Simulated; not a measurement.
# C₂H₁₀Si₂: what the fields show

```tsv
atom	x (Å)	y (Å)	z (Å)
Si	-0.4814	0.5914	-0.2804
C	1.5433	0.4056	0.5510
C	-0.0803	0.3847	-1.9736
H	1.1062	0.3556	-0.7220
H	-0.7176	1.9509	0.2814
Si	-1.4523	-1.1239	0.9907
H	1.1051	0.8229	1.4657
H	1.8790	-0.6133	0.7458
H	2.3903	1.0487	0.2940
H	-0.2622	-0.5643	-2.4671
H	-0.0203	1.2462	-2.6309
H	-1.1249	-1.0082	2.4376
H	-2.9283	-1.0631	0.8187
H	-0.9567	-2.4332	0.4891
```

A transition-state structure; geometry: PBE0-D4/def2-TZVP.

Method: RKS PBE0-D4/def2-TZVPP.

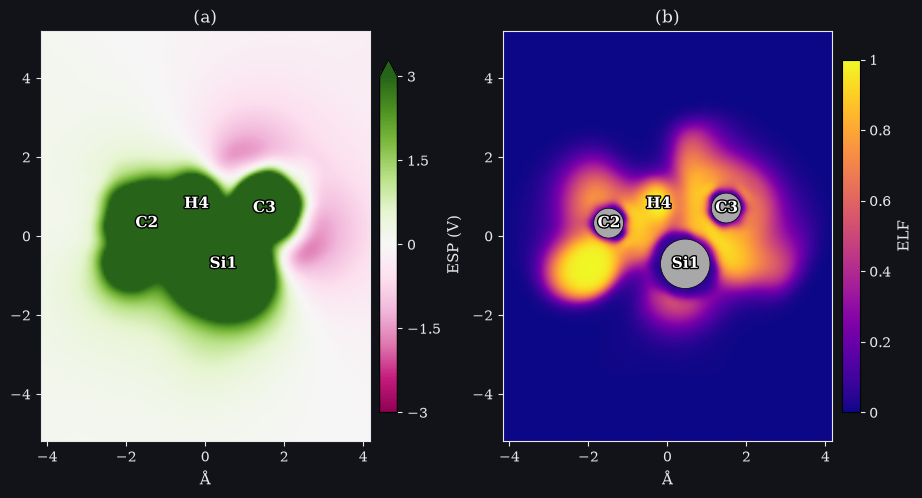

Figure 1. (a) electrostatic potential; (b) electron localisation function on the plane of atoms C3, Si1 and H4. Grey discs cover the atomic cores in the ELF map.

> What do the fields say about this system?

The plane passes through Si, C and H nuclei. C–Si (1.75 Å): the ELF peaks at about 0.90 between the atoms: localised, covalent bonding. In this plane, outside the dense part of the molecule, the potential is most negative (−1.7 V) near C3.

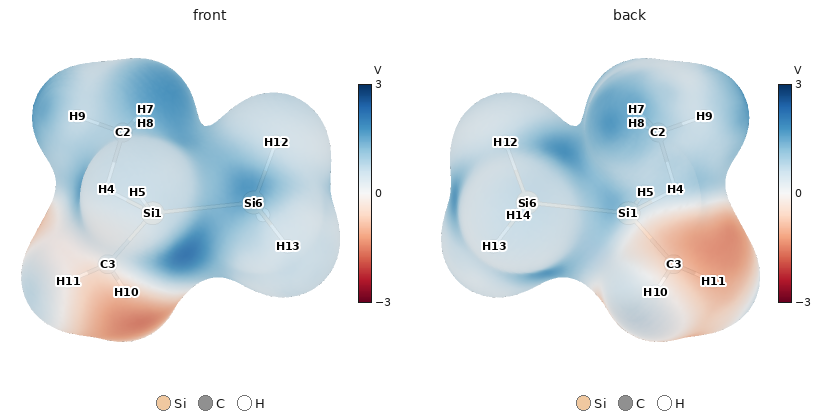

Figure 2. The electrostatic potential painted on the density surface at 0.004 e/bohr³, seen from the front and from behind; the colour scale runs from red (negative) to blue (positive).

> Describe the electrostatic potential map.

The most negative region (about −1.5 V) lies over C3, the most positive (about +2.0 V) over Si1.

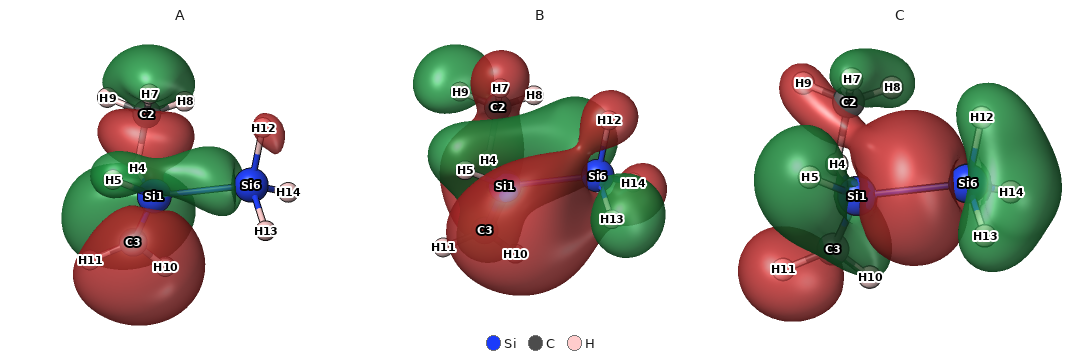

Figure 3. Three frontier orbitals at ±0.06 Å⁻³ᐟ² (green and red are the two phases), in no order.

> Which picture is the HOMO−1, the HOMO and the LUMO?

C is the HOMO−1 (−8.48 eV). By Hirshfeld shares it lies mainly on Si6 (about 30 %), Si1 (about 30 %), C3 (about 10 %) and H5 (about 5 %). A is the HOMO (−5.20 eV). It lies mainly on C3 (about 50 %), Si1 (about 15 %) and C2 (about 15 %). B is the LUMO (−0.70 eV). By Hirshfeld shares it lies mainly on Si1 (about 40 %), Si6 (about 20 %) and C2 (about 5 %).

> What is the HOMO–LUMO gap?

4.50 eV between the orbital energies.

Time and hardware: the PBE0-D4/def2-TZVPP run behind this (14 atoms in its input) took 1.7 s on 8 threads of Arm Neoverse V2. Command: `dft run in.yaml --threads 8 --pin off --events-out ev --progress --plain --max-ram 19148MiB`. The host was shared, and the program was a development build.
